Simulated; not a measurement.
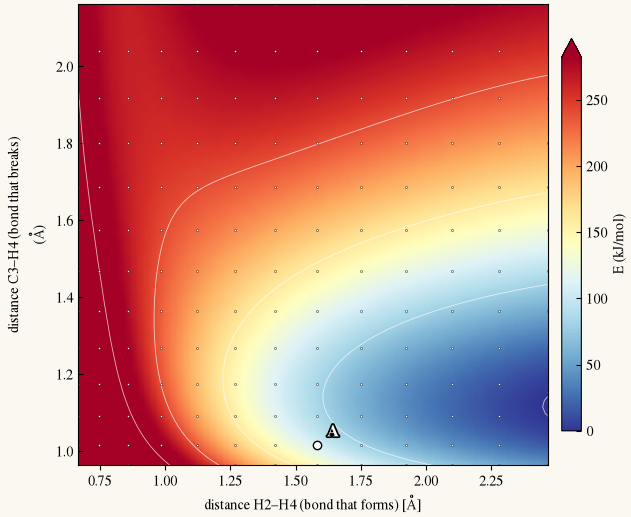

The reacting system CH4AlCl. Coordinates scanned: (1) distance H2–H4 (bond that forms); (2) distance C3–H4 (bond that breaks). Relaxed at each point: all other coordinates. Grid: 13 × 13 points. Points are written as (first, second). Energies are in kJ/mol, from the lowest grid point. The reference is spin-restricted, so regions where a bond is pulled apart into radicals lie too high. Computed with RKS SPW92 (LDA)/def2-SVP.

In the figure: a smooth colour map with a few white contour lines, dots at the grid points, one colour for all values above the top of the scale, the point A. Between grid points the surface is interpolated.

Q: Which way does the force act at A, and how strong is it?

A: A, at (1.584 Å, 1.017 Å), is not a stationary point. The computed force is 181 kJ/mol for each Å towards larger values of the first coordinate and 460 kJ/mol for each Å towards larger values of the second coordinate.

Run time: the run behind this (7 atoms in its input) took 19 min of wall time on one thread of Arm Neoverse V1. Launch command: `dft run input.yaml --threads 1 --pin off --max-ram 2560MiB --backend cpu --events-out ev --progress --plain --runs-dir out`. The host was shared, and the program was a development build.
